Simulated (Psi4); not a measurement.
# C3H6O (SMILES CCC=O): HF/3-21G

Aim: the vertical singlet–triplet gap of C3H6O at HF/3-21G, from 2 runs. 

The results are computed with Psi4 1.11.

2 further runs of the same task are left out: 2 set aside as unsound or not needed. Runs told in other sessions of the task aren't counted.

### 1 The system as given

The species is C3H6O (10 atoms), meant as a singlet with charge 0. As SMILES, `CCC=O`. The coordinates come from a PBE0-D4/def2-TZVP relaxation. This is one conformer, not always the lowest.

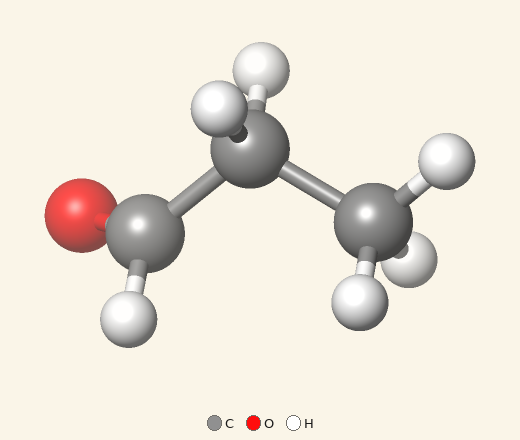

The structure, seen from a chosen angle (carbon grey, oxygen red, hydrogen white).

### 2 Energy and forces at HF/3-21G

The input, c3h6o.xyz:

```xyz
10
C3H6O
C     -0.707700     0.551310     0.734520
C      0.009990    -0.611320     0.059310
C      0.904630    -0.138160    -1.046290
O      0.876860    -0.536860    -2.177460
H     -1.291210     0.203260     1.587990
H      0.002580     1.297550     1.100060
H     -1.389300     1.048470     0.041120
H     -0.687970    -1.346680    -0.344940
H      0.650120    -1.119310     0.792320
H      1.632020     0.651720    -0.746620
```

The input, c3h6o.py:

```python
import psi4

psi4.set_memory(2200000000)
psi4.set_num_threads(1)
psi4.core.set_output_file('psi4.out', False)

with open('c3h6o.xyz') as f:
    atoms = ''.join(f.readlines()[2:])
m = psi4.geometry('0 1\n' + atoms + 'symmetry c1\nno_reorient\nno_com')

psi4.set_options(dict(puream=True, e_convergence=1e-09, d_convergence=1e-08, scf_type='pk'))

e = psi4.gradient('hf/3-21G', molecule=m)
print('gradient / Eh bohr^-1')
print(e.np.round(6))
```

The run is started by

```sh
$ python c3h6o.py
```

psi4.out:

```text
[...]
  Running in c1 symmetry.
[...]
  Nuclear repulsion =  117.065189229415580
[...]
  Multiplicity = 1
[...]
  Nalpha       = 16
  Nbeta        = 16
[...]
    Number of basis functions: 48
[...]
   @RHF iter   1:  -190.77577789612212   -7.79868e-01   8.96691e-03 ADIIS/DIIS
[...]
   @RHF iter  12:  -190.87387918816404   -1.13687e-13   4.40835e-09 DIIS
[...]
    Orbital Energies [Eh]
    ---------------------
    Doubly Occupied:
       1A    -20.463892     2A    -11.276608     3A    -11.184653
       4A    -11.178503     5A     -1.412844     6A     -1.073939
       7A     -0.905157     8A     -0.789326     9A     -0.672888
      10A     -0.637470    11A     -0.616495    12A     -0.564772
      13A     -0.540025    14A     -0.511936    15A     -0.485512
      16A     -0.406762
[...]
  @RHF Final Energy:  -190.87387918816404
   => Energetics <=
    Nuclear Repulsion Energy =            117.0651892294155800
    One-Electron Energy =                -490.4365768492947382
    Two-Electron Energy =                 182.4975084317151186
    Total Energy =                       -190.8738791881640395
[...]
 Multipole Moments:
 ------------------------------------------------------------------------------------
     Multipole            Electronic (a.u.)      Nuclear  (a.u.)        Total (a.u.)
 ------------------------------------------------------------------------------------
 L = 1.  Multiply by 2.5417464519 to convert [e a0] to [Debye]
 Dipole X            :        -13.6990777           13.5543252           -0.1447526
 Dipole Y            :          9.2666382           -8.9741015            0.2925367
 Dipole Z            :         32.3381379          -31.1890037            1.1491341
 Magnitude           :                                                    1.1945879
[...]
  -Total Gradient:
     Atom            X                  Y                   Z
    ------   -----------------  -----------------  -----------------
       1        0.008233232673    -0.012319376658    -0.006465929996
       2       -0.005659097891     0.016900933715    -0.003805488932
       3       -0.010880821081    -0.018503989683    -0.010198858774
       4       -0.000198272881     0.005871190293     0.014912571061
       5       -0.002974714653    -0.001596128373     0.004477016668
       6        0.003095095926     0.004197415676     0.001885301165
       7       -0.003570749151     0.002793803552    -0.003365594133
       8       -0.003876171157    -0.005791379612    -0.002165812179
       9        0.005048136504    -0.002663941423     0.003202139440
      10        0.010783361711     0.011111472512     0.001524655680
[...]
```

The script printed:

```text
gradient / Eh bohr^-1
[[ 0.008233 -0.012319 -0.006466]
 [-0.005659  0.016901 -0.003805]
 [-0.010881 -0.018504 -0.010199]
 [-0.000198  0.005871  0.014913]
 [-0.002975 -0.001596  0.004477]
 [ 0.003095  0.004197  0.001885]
 [-0.003571  0.002794 -0.003366]
 [-0.003876 -0.005791 -0.002166]
 [ 0.005048 -0.002664  0.003202]
 [ 0.010783  0.011111  0.001525]]
```

Wall time 1.6 s (1 thread of Intel Xeon 6975P-C (Granite Rapids), shared host); peak memory 0.19 GiB.

### 3 The triplet

The input, calc.in:

```
memory 2200 mb

molecule m {
  0 3
  C     -1.33735918     1.04182491     1.38804163
  C      0.01887836    -1.15522737     0.11207966
  C      1.70950294    -0.26108456    -1.97720155
  O      1.65702525    -1.01451837    -4.11480305
  H     -2.44003327     0.38410573     3.00086619
  H      0.00487549     2.45201413     2.07881212
  H     -2.62539650     1.98132115     0.07770554
  H     -1.30007488    -2.54485638    -0.65184213
  H      1.22854875    -2.11518935     1.49726780
  H      3.08407083     1.23157231    -1.41090732
  units au
  symmetry c1
}

set {
  reference uhf
  puream true
  e_convergence 1e-09
  d_convergence 1e-08
  scf_type pk
  maxiter 100
}

gradient('scf/3-21G')
```

The run is started by

```sh
$ psi4 -n 1 calc.in calc.out
```

calc.out:

```text
[...]
  Running in c1 symmetry.
[...]
  Nuclear repulsion =  117.065189277501304
[...]
  Multiplicity = 3
[...]
  Nalpha       = 17
  Nbeta        = 15
[...]
    Number of basis functions: 48
[...]
   @UHF iter   1:  -190.64560440730907   -6.49694e-01   7.22830e-03 DIIS/ADIIS
[...]
   @UHF iter  20:  -190.77115341591610   -3.80851e-12   9.42711e-09 DIIS
[...]
   @S^2 Observed:                2.010730367E+00
[...]
    Orbital Energies [Eh]
    ---------------------
    Alpha Occupied:
       1A    -20.542706     2A    -11.197192     3A    -11.187798
       4A    -11.165136     5A     -1.510966     6A     -1.068514
       7A     -0.909390     8A     -0.816865     9A     -0.732415
      10A     -0.693044    11A     -0.673445    12A     -0.611964
      13A     -0.558839    14A     -0.529956    15A     -0.501020
      16A     -0.468332    17A     -0.266832
    Alpha Virtual:
      18A      0.277618    19A      0.297693    20A      0.323724
      21A      0.332935    22A      0.344863    23A      0.355682
      24A      0.411271    25A      0.490733    26A      0.528131
[...]
  @UHF Final Energy:  -190.77115341591610
   => Energetics <=
    Nuclear Repulsion Energy =            117.0651892775013039
    One-Electron Energy =                -490.3099940658573814
    Two-Electron Energy =                 182.4736513724399742
    Total Energy =                       -190.7711534159161033
  UHF NO Occupations:
  HONO-2 :   15  A 1.9982338
  HONO-1 :   16  A 1.0000000
  HONO-0 :   17  A 1.0000000
  LUNO+0 :   18  A 0.0017662
  LUNO+1 :   19  A 0.0015054
[...]
 Multipole Moments:
 ------------------------------------------------------------------------------------
     Multipole            Electronic (a.u.)      Nuclear  (a.u.)        Total (a.u.)
 ------------------------------------------------------------------------------------
 L = 1.  Multiply by 2.5417464519 to convert [e a0] to [Debye]
 Dipole X            :          2.4453306           -2.5070237           -0.0616932
 Dipole Y            :         -1.5055151            1.6781504            0.1726353
 Dipole Z            :         -5.0915416            5.7019144            0.6103728
 Magnitude           :                                                    0.6373099
[...]
  -Total Gradient:
     Atom            X                  Y                   Z
    ------   -----------------  -----------------  -----------------
       1        0.011589365264    -0.010267629059    -0.006186785429
       2       -0.006476941344     0.019715673795    -0.000969723097
       3       -0.026687782937    -0.102937217179    -0.213005928390
       4        0.004621882096     0.073777655074     0.207125998362
       5       -0.002487177511    -0.001209353844     0.002991681435
       6        0.002723600030     0.005024847222     0.002541238573
       7       -0.004433236799     0.002858533482    -0.002966444489
       8       -0.000659803853    -0.004543274925    -0.005867630252
       9        0.009214923548    -0.000265688626     0.001309445860
      10        0.012595171506     0.017846454058     0.015028147426
[...]
```

Wall time 1.7 s (1 thread of Intel Xeon 6975P-C (Granite Rapids), shared host); peak memory 0.19 GiB.

### 4 Results

At HF/3-21G:

| quantity | value |
| --- | --- |
| singlet: total energy | -190.87388 Eh |
| singlet: dipole moment | 3.04 D |
| singlet: HOMO energy | -11.07 eV |
| singlet: LUMO energy | 4.41 eV |
| singlet: HOMO–LUMO gap | 15.48 eV |
| singlet: largest force on an atom | 1.222 eV/Å |
| triplet: total energy | -190.77115 Eh |
| triplet: dipole moment | 1.62 D |
| triplet: HOMO energy (highest over α and β) | -7.26 eV |
| triplet: LUMO energy (lowest over α and β) | 2.47 eV |
| triplet: ⟨S²⟩ | 2.011 |
| triplet: largest force on an atom | 12.242 eV/Å |
| vertical energy of the triplet above the singlet | 2.795 eV |

What this shows: At this shape the triplet lies 2.80 eV (270 kJ/mol) above the singlet. The largest force (singlet) is 1.22 eV/Å: the shape isn't a stationary point for this species at this level.
